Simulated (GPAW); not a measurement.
# Property calculation, with input and output: SnClF

The run: property calculation of SnClF. Method and program: PBE/real-space grid, RKS, scalar-relativistic datasets (GPAW 26.7.0).

The geometry comes from this level: PBE0-D4/def2-TZVP.

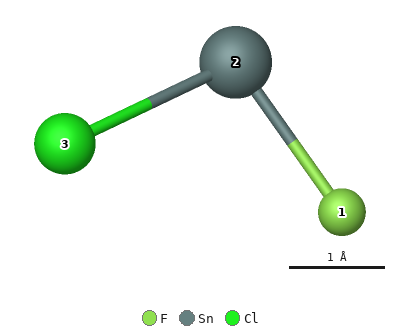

Fig. 1: The structure (ball-and-stick view, seen at a tilt; atoms are numbered from 1 in the order of the input). Sticks mark near contacts.

**Results in brief**

```json
{"quantity": "outcome", "value": "converged"}
{"quantity": "energy relative to the program's reference atoms", "value": "−11.7541 eV"}
{"quantity": "largest force", "value": "0.618 eV/Å"}
{"quantity": "HOMO", "value": "−7.18 eV"}
{"quantity": "LUMO", "value": "−3.65 eV"}
{"quantity": "dipole moment", "value": "3.38 D"}
{"quantity": "hardware", "value": "1 thread of Arm Neoverse V2, 24 GiB of memory available, shared host"}
{"quantity": "wall time", "value": "17 s"}
{"quantity": "peak memory", "value": "0.59 GiB"}
```

**Input file (run.py)**
```python
import numpy as np
from ase import Atoms
from ase.units import Debye
from gpaw import GPAW

# Geometry
atoms = Atoms(["F", "Sn", "Cl"],
    positions=[[ -1.389600,   0.223100,  -0.744400],
               [  0.164300,   0.898100,   0.190700],
               [  1.214300,  -1.186000,   0.540500]])
atoms.center(vacuum=4.5)

# GPAW settings
gpaw_calc = GPAW(mode="fd", h=0.18, xc="PBE", maxiter=150, txt="-")
atoms.calc = gpaw_calc

energy = atoms.get_potential_energy()
print(f"Energy                  {energy:.5f} eV")
forces = atoms.get_forces()
print("Forces (eV/Ang)")
for symbol, f in zip(atoms.symbols, forces):
    print(f'{symbol:2} {f[0]:9.4f} {f[1]:9.4f} {f[2]:9.4f}')
dipole = atoms.get_dipole_moment() / Debye
print(f"Dipole: {np.linalg.norm(dipole):.3f} D")
homo, lumo = gpaw_calc.get_homo_lumo()
print(f"HOMO: {homo:.3f} eV")
print(f"LUMO: {lumo:.3f} eV")
print(f"Gap = {lumo - homo:.3f} eV")
```

Launched with:
```bash
python run.py
```

**Log**
```
__  _  _
 | _ |_)|_||  |
 |__||  | ||/\| - 26.7.0

units:  Angstrom and eV
cores:  1
OpenMP: False

Versions:
  Python: 3.12.14
  ASE:    3.29.0
  Numpy:  2.5.5
  Scipy:  1.18.1
  Libxc:  7.0.0

        _gpaw.cpython-312-aarch64-linux-gnu.so

Input parameters:
  mode=FD(),
  h=0.18,
  maxiter=150,
  xc=XC(name='PBE')

Diagonalizing LCAO Hamiltonian
Converting LCAO to fd mode
        .----------------------------.
       /|                            |
      / |                            |
     /  |                            |
    /   |                            |
   /    |                            |
  /     |                            |
 *      |                            |
 |      |                            |
 |      |           Sn               |
 |      |             Cl             |
 |      |       F                    |
 |      |                            |
 |      .----------------------------.
 |     /                            /
 |    /                            /
 |   /                            /
 |  /                            /
 | /                            /
 |/                            /
 *----------------------------*

Atoms  # Å, Bohr magnetons
|   | symbol |        x |        y |        z |    initial magnetic moments |
|---|--------|----------|----------|----------|-----------------------------|
| 0 |      F | 4.500000 | 5.909100 | 4.500000 | ( 0.0000,  0.0000,  0.0000) |
| 1 |     Sn | 6.053900 | 6.584100 | 5.435100 | ( 0.0000,  0.0000,  0.0000) |
| 2 |     Cl | 7.103900 | 4.500000 | 5.784900 | ( 0.0000,  0.0000,  0.0000) |

Unit cell  # Å
| periodic |         x |         y |         z |   lengths |    angles |
|----------|-----------|-----------|-----------|-----------|-----------|
|       no | 11.603900 |  0.000000 |  0.000000 | 11.603900 | 90.000000 |
|       no |  0.000000 | 11.084100 |  0.000000 | 11.084100 | 90.000000 |
|       no |  0.000000 |  0.000000 | 10.284900 | 10.284900 | 90.000000 |

Number of symmetries: 1
Symmetry operations  # r_c * U_cc + t_c -> r_c
|   | kind |            matrix            |
|---|------|------------------------------|
| 0 |  E   |  1, 0, 0,  0, 1, 0,  0, 0, 1 |

BZ-sampling:
  Number of BZ points: 1
  Number of IBZ points: 1

  Monkhorst-Pack size: [1, 1, 1]
  Monkhorst-Pack shift: [0, 0, 0]

K-points  # in reciprocal-cell coordinates
|   |                                coordinates |     weight |
|---|--------------------------------------------|------------|
| 0 | (  0.00000000,   0.00000000,   0.00000000) | 1.00000000 |

Uniform wave function grid shape: (np.int64(63), np.int64(59), np.int64(55))
Spin-components: 1 (collinear spins)
Bands:           17
Projectors:      16
Spin-degeneracy: 2
Datatype:        float64

  Storage: CPU
  Wave functions: 27_803_160 bytes (27_803_160 per core)

Parallelization:
  kpt:    1
  domain: 1
  band:   1

Density:
  Valence electrons: 28.0
  Components: 1
  Grid points: [64 60 56]
  Charge: 0.0  # |e|

Potential:
  Grid points: [64 60 56]

species:
  F:
    name:    Fluorine
    Z:       9.0
    valence: 7
    core:    2
    charge:  0.0  # [|e|]
    file:    F.PBE.gz
    compensation charges:
      type: gauss
      rc: 0.20  # [Å]
      lmax: 2
    cutoffs:
      filter: 1.14  # [Å]
      core: 0.74  # [Å]
    projectors
    | kind |    occ | energy [eV] | rcut [Å] |
    |------|--------|-------------|----------|
    |   2s |  2.000 |     -29.898 |    0.635 |
    |   2p |  5.000 |     -11.110 |    0.635 |
    |    s |        |      -2.687 |    0.635 |
    |    p |        |      16.102 |    0.635 |
    |    d |        |       0.000 |    0.635 |

    Using partial waves for F as LCAO basis

  Sn:
    name:    Tin
    Z:       50.0
    valence: 14
    core:    36
    charge:  0.0  # [|e|]
    file:    Sn.PBE.gz
    compensation charges:
      type: gauss
      rc: 0.38  # [Å]
      lmax: 2
    cutoffs:
      filter: 2.23  # [Å]
      core: 2.35  # [Å]
    projectors
    | kind |    occ | energy [eV] | rcut [Å] |
    |------|--------|-------------|----------|
    |   5s |  2.000 |     -10.538 |    1.201 |
    |   5p |  2.000 |      -3.696 |    1.270 |
    |   4d | 10.000 |     -25.845 |    1.185 |
    |    s |        |      16.674 |    1.201 |
    |    p |        |      23.515 |    1.270 |
    |    d |        |       1.367 |    1.185 |

    Using partial waves for Sn as LCAO basis

  Cl:
    name:    Chlorine
    Z:       17.0
    valence: 7
    core:    10
    charge:  0.0  # [|e|]
    file:    Cl.PBE.gz
    compensation charges:
      type: gauss
      rc: 0.25  # [Å]
      lmax: 2
    cutoffs:
      filter: 1.40  # [Å]
      core: 1.49  # [Å]
    projectors
    | kind |    occ | energy [eV] | rcut [Å] |
    |------|--------|-------------|----------|
    |   3s |  2.000 |     -20.689 |    0.794 |
    |   3p |  5.000 |      -8.594 |    0.794 |
    |    s |        |       6.523 |    0.794 |
    |    p |        |      18.617 |    0.794 |
    |    d |        |       0.000 |    0.794 |

    Using partial waves for Cl as LCAO basis

Reference energy: -183279.723488  # eV

eigensolver:
  PPCG
  Converge bands: occupied
  niter=2

density mixing:
  MSR1-Mixer
  Pratt-step length: 0.05
  Maximum mixing coefficient: 0.75
  Old densities: 10
  SVD Regularization: 0.005
  Good broyden scale: 1.0
  Trust region scale: 1.0
  Backstep threshold: 4.0
  History deletion threshold: 6.0
  Fourier metric: weight=20.0, sigma=0.015

occupation numbers:
  # Zero width

FastPoissonSolver using
    Stencil: 6*3+1=19 point O(h^6) finite-difference Laplacian
    FFT axes: []
    FST axes: [np.int64(2), np.int64(1), np.int64(0)]

xc functional:
  name: PBE with 2 nearest neighbor stencil
interpolation: tri-quintic # 5. degree polynomial

Initialization done in: 1.460 s

convergence criteria:
- Maximum [total energy] change in last 3 cyles: 0.0005 eV / valence electron
- Maximum integral of absolute [dens]ity change: 0.0001 electrons / valence electron
- Maximum integral of absolute [eigenst]ate change: 4e-08 eV^2 / valence electron
maximum number of iterations: 150

SCF iterations
|iter     |     time |      energy | eigst |  dens |
|---------|----------|-------------|-------|-------|
|iter:   1| 00:00:02 |  -13.382225 | +0.40 |       |
|iter:   2| 00:00:03 |  -13.000689 | -0.62 | -1.09 |
|iter:   3| 00:00:04 |  -11.789764 | -0.02 | -1.14 |
|iter:   4| 00:00:05 |  -11.761753 | -1.11 | -1.53 |
|iter:   5| 00:00:06 |  -11.754013 | -1.76 | -1.80 |
|iter:   6| 00:00:07 |  -11.753965c| -2.61 | -2.36 |
|iter:   7| 00:00:08 |  -11.754051c| -3.46 | -2.86 |
|iter:   8| 00:00:09 |  -11.754059c| -4.26 | -3.55 |
|iter:   9| 00:00:10 |  -11.754060c| -4.96 | -3.97 |
|iter:  10| 00:00:11 |  -11.754061c| -5.54 | -4.57c|
|iter:  11| 00:00:12 |  -11.754061c| -6.13 | -5.02c|
|iter:  12| 00:00:13 |  -11.754061c| -6.61 | -5.40c|
|iter:  13| 00:00:14 |  -11.754061c| -7.17 | -5.73c|
|iter:  14| 00:00:15 |  -11.754061c| -7.54c| -6.09c|

Converged in 14 steps
SCF loop duration: 14.493 s (1.035 s/step)
Energy contributions relative to reference atoms: (reference = -183279.723488)

Energy contributions:
  Kinetic:          19.420344
  Coulomb:         -20.451093
  Zero:              0.310318
  External:          0.000000
  Xc:              -11.033629
  Entropy:           0.000000
  Spinorbit:         0.000000
  ----------------------------
  Free energy:     -11.754061
  Extrapolated:    -11.754061

dipole moment: (0.193084, 0.652965, 0.180905)  # |e|*Ang

Fermi level: -5.410
Eigenvalues  # (at kpt = [0.000, 0.000, 0.000])
| band index |      eig [eV] | occ [0-2] |
|------------|---------------|-----------|
|          0 |       -28.621 |     2.000 |
|        ... |               |           |
|          6 |       -19.959 |     2.000 |
|          7 |       -12.281 |     2.000 |
|          8 |        -9.546 |     2.000 |
|          9 |        -9.199 |     2.000 |
|         10 |        -9.064 |     2.000 |
|         11 |        -7.890 |     2.000 |
|         12 |        -7.697 |     2.000 |
|         13 |        -7.176 |     2.000 |
|         14 |        -3.645 |     0.000 |
|         15 |        -1.522 |     0.000 |
|         16 |        -1.167 |     0.000 |

Gap: 3.530 eV
Transition (v -> c):
  (s=0, k=0, n=13, [0.00, 0.00, 0.00]) -> (s=0, k=0, n=14, [0.00, 0.00, 0.00])
No difference between direct/indirect transitions
vacuum-level: 0.000  # V
Energy                  -11.75406 eV

Forces  # eV/Ang
|        x |        y |        z |
|----------|----------|----------|
| -0.38151 | -0.24243 | -0.26126 |  # F    0
|  0.27561 |  0.50899 |  0.21591 |  # Sn   1
|  0.17059 | -0.31401 |  0.05165 |  # Cl   2

Force computation time: 0.074  # s
Forces (eV/Ang)
F    -0.3815   -0.2424   -0.2613
Sn    0.2756    0.5090    0.2159
Cl    0.1706   -0.3140    0.0517
Dipole: 3.384 D
HOMO: -7.176 eV
LUMO: -3.645 eV
Gap = 3.530 eV
```

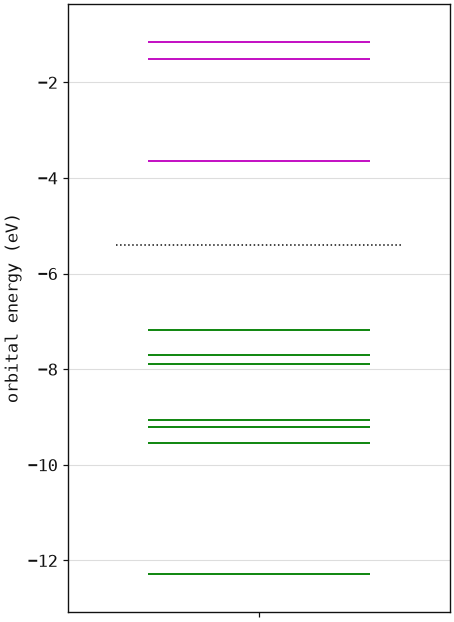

Fig. 2: Orbital energies near the frontier; the dotted line parts filled from empty levels, and levels within 0.02 eV of each other stand side by side. Highest filled −7.18 eV, lowest empty −3.65 eV, 3.53 eV apart.
